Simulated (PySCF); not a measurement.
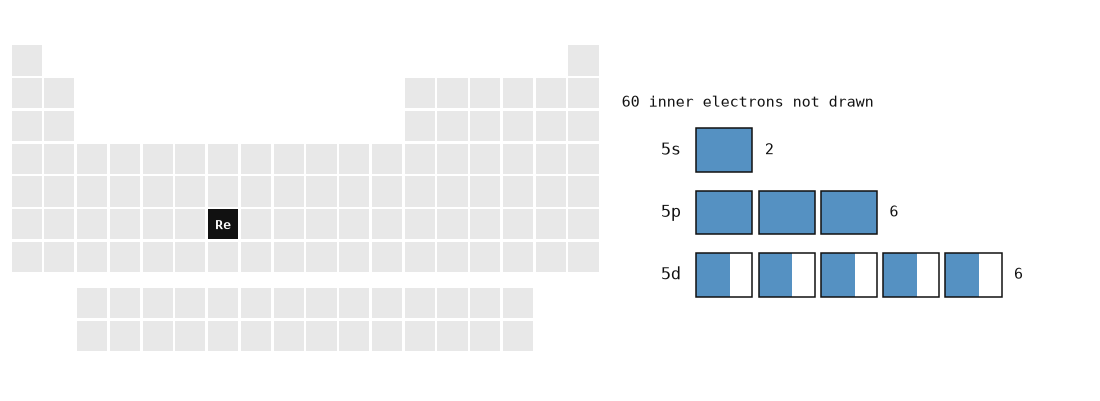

Left, the place of rhenium in the periodic table; right, the outer shells of the nominal configuration: a box for each of the 2l + 1 orbitals, shaded by the share of the shell that is filled, with the electron count at the right.

# Atomic calculation for Re⁺

- system: Re⁺, configuration 1s2 2s2 2p6 3s2 3p6 3d10 4s2 4p6 4d10 4f14 5s2 5p6 5d6, multiplicity 5.
- method: unrestricted PBE, x2c-TZVPPall plus 1 even-tempered diffuse shell per l, spin-free X2C-1e, Gaussian nucleus (PySCF)

The input:
```python
from pyscf import gto, scf, dft, mp, cc
import basis_set_exchange as bse
mol = gto.M(atom="Re 0 0 0", charge=1, spin=4, symmetry="D2h",
            basis=gto.basis.parse(bse.get_basis("x2c-TZVPPall", elements=["Re"], fmt="nwchem", augment_diffuse=1)),
            nucmod="G")
mf = dft.UKS(mol, xc="PBE").sfx2c1e()
mf.irrep_nelec = {'Ag': (11, 9), 'B1g': (3, 3), 'B2g': (3, 2), 'B3g': (3, 2), 'Au': (1, 1), 'B1u': (6, 6), 'B2u': (6, 6), 'B3u': (6, 6)}
mf.kernel()
```

The script is an equivalent of what the driver set up; the driver started from orbitals of its own, so the log can be shorter than this script's would be, and it computed the properties (radii, ⟨L²⟩, response) afterwards. It held the occupations shell by shell, which the script's counts by irreducible representation don't always enforce.

Hardware: 1 CPU thread, shared host.

The program's output (extracts):
```
damping factor = 0
level_shift factor = 0
DIIS = <class 'pyscf.scf.diis.CDIIS'>
diis_start_cycle = 1
diis_space = 10
diis_damp = 0
SCF conv_tol = 1e-09
SCF conv_tol_grad = None
number electrons alpha = 39  beta = 35
XC functionals = PBE
    J. P. Perdew, K. Burke, and M. Ernzerhof.,  Phys. Rev. Lett. 77, 3865 (1996)
    J. P. Perdew, K. Burke, and M. Ernzerhof.,  Phys. Rev. Lett. 78, 1396 (1997)
    J. P. Perdew, K. Burke, and M. Ernzerhof.,  Phys. Rev. Lett. 77, 3865 (1996)
    J. P. Perdew, K. Burke, and M. Ernzerhof.,  Phys. Rev. Lett. 78, 1396 (1997)
cycle= 1 E= -16693.1560526887  delta_E= -0.0255  |g|= 0.408  |ddm|= 1.33
cycle= 2 E= -16693.1153569395  delta_E= 0.0407  |g|= 0.641  |ddm|= 0.982
cycle= 3 E= -16693.1787761131  delta_E= -0.0634  |g|= 0.017  |ddm|= 0.671
cycle= 4 E= -16693.1788295533  delta_E= -5.34e-05  |g|= 0.00741  |ddm|= 0.0459
cycle= 5 E= -16693.1788484166  delta_E= -1.89e-05  |g|= 0.0025  |ddm|= 0.0291
cycle= 6 E= -16693.1788513965  delta_E= -2.98e-06  |g|= 7.07e-05  |ddm|= 0.00787
cycle= 7 E= -16693.1788513973  delta_E= -8.66e-10  |g|= 1.26e-05  |ddm|= 0.000127
converged SCF energy = -16693.1788513973  <S^2> = 6.0020488  2S+1 = 5.0008194
```

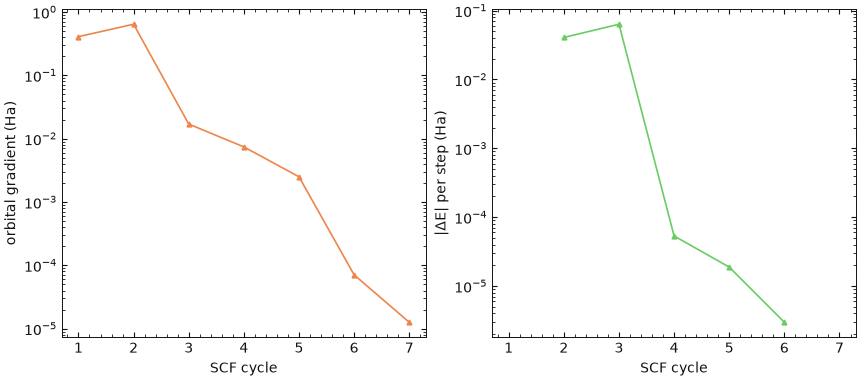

Convergence: orbital gradient and change of the energy from step to step (the smallest changes aren't drawn) against the SCF cycle. The residual falls almost steadily, with no more than small rises or pauses. It goes from 0.41 to 1.3×10⁻⁵ in 7 steps.

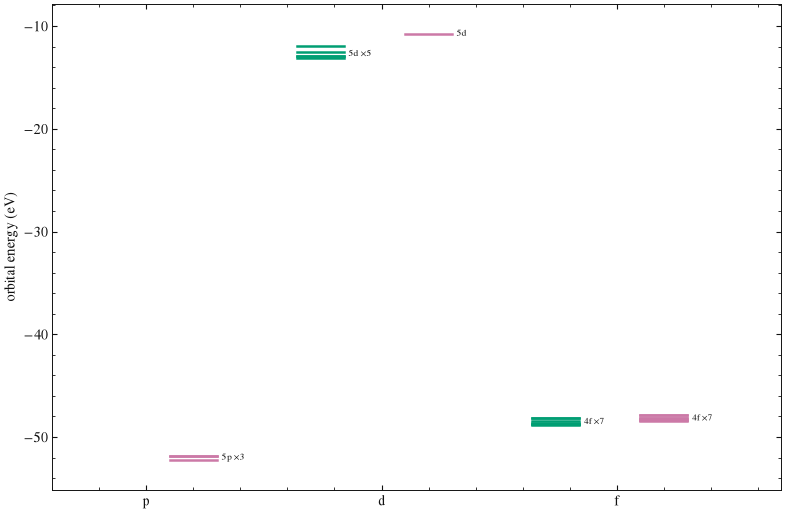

Orbital energies of the mean field, from the top down to −52.3 eV, by angular momentum, α spin at the left of each column and β at the right; ×n counts the orbitals under one label. Empty levels that the record names by l alone aren't drawn. The highest filled orbital is 5d β at −10.7 eV, the lowest empty one s α at −12.4 eV.

Key numbers:

- outcome: converged
- total energy: −16693.1789 hartree
- ⟨S²⟩: 6.002
- ⟨L²⟩: 7.85
- SCF iterations: 7
- CPU time: 6.7 s (integrals apart)

Notes:

The driver held the occupations shell by shell, and empty s levels lie below the filled 5d. The script shown fixes the counts by irreducible representation only, so by itself it can fall to another configuration. This is not the ground configuration of the species. ⟨L²⟩ departs from that of the intended term, so the determinant mixes terms. Limits: populations left the configuration by 0.31 electrons.
